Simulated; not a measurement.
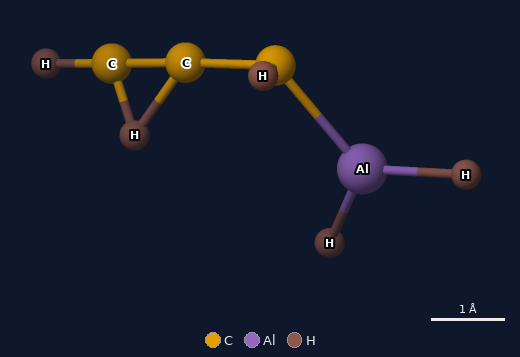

This is the input geometry for a relaxation of C3H5Al. The picture is a ball-and-stick view, seen from a free direction.



Theory: RKS PBE-D4/def2-SVP.

The input:
```yaml
crystal:
  periodic: [false, false, false]
  atoms:
    - {symbol: C, position_ang: [-0.531719, 1.733186, -1.375326]}
    - {symbol: C, position_ang: [0.096349, 0.900260, -0.776241]}
    - {symbol: C, position_ang: [0.787573, -0.120589, -0.031049]}
    - {symbol: Al, position_ang: [-0.420437, -1.208365, 1.090328]}
    - {symbol: H, position_ang: [-1.073886, 2.475163, -1.911007]}
    - {symbol: H, position_ang: [-0.924998, 1.625972, -0.396838]}
    - {symbol: H, position_ang: [1.550409, 0.319434, 0.624267]}
    - {symbol: H, position_ang: [0.225251, -2.420449, 1.888789]}
    - {symbol: H, position_ang: [-1.964533, -0.880113, 1.191439]}
basis:
  gaussian: {orbitals: def2-SVP}
hamiltonian: {xc: pbe, dispersion: d4}
relax: {f_tol: 0.03, max_steps: 250}
```

Run as
```bash
dft run in.yaml --threads 2 --pin off --events-out ev --progress --plain --max-ram 4352MiB
```

> Predict the outcome.

Over 10 geometry steps the energy falls by 3.061 eV. Largest force component: 9 eV/Å at the start, 0.023 eV/Å at the end. The atom that moves furthest after the best rigid fit is H6 (1.20 Å). Largest moves by element: H 1.20 Å, C 0.36 Å, Al 0.12 Å. Among the contacts that change: C2–H6 1.309 → 2.113 Å, C2–C3 1.441 → 1.323 Å, C1–C2 1.203 → 1.319 Å, C1–H5 1.064 → 1.102 Å. Among the angles between lasting bonds that change: C2–C1–H5 179.2° → 121.1°, C2–C1–H6 70.4° → 121.2°, Al4–C3–H7 107.9° → 124.0°.

The structure at the end:

```xyz
9

C    -0.6677    1.8844   -1.0770
C     0.0370    0.9674   -0.4424
C     0.6744    0.0131    0.2156
Al   -0.4175   -1.3269    1.1223
H    -0.9497    1.7558   -2.1350
H    -0.9885    2.8104   -0.5716
H     1.7819    0.0227    0.2314
H     0.2802   -2.5049    1.9550
H    -2.0060   -1.1975    1.0059
```

The end point in the same view:

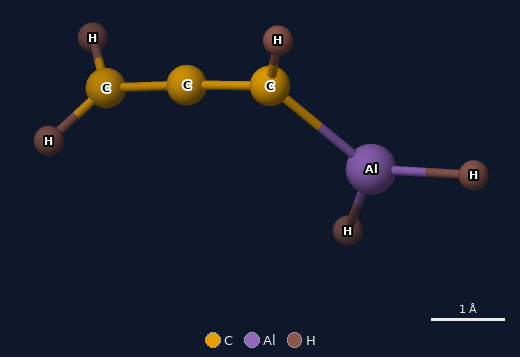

A run of the calculation behind this (9 atoms in its input) took 14 s of wall time on 2 threads of Arm Neoverse V1. The host was shared, so the time is rough. The program was a development build.
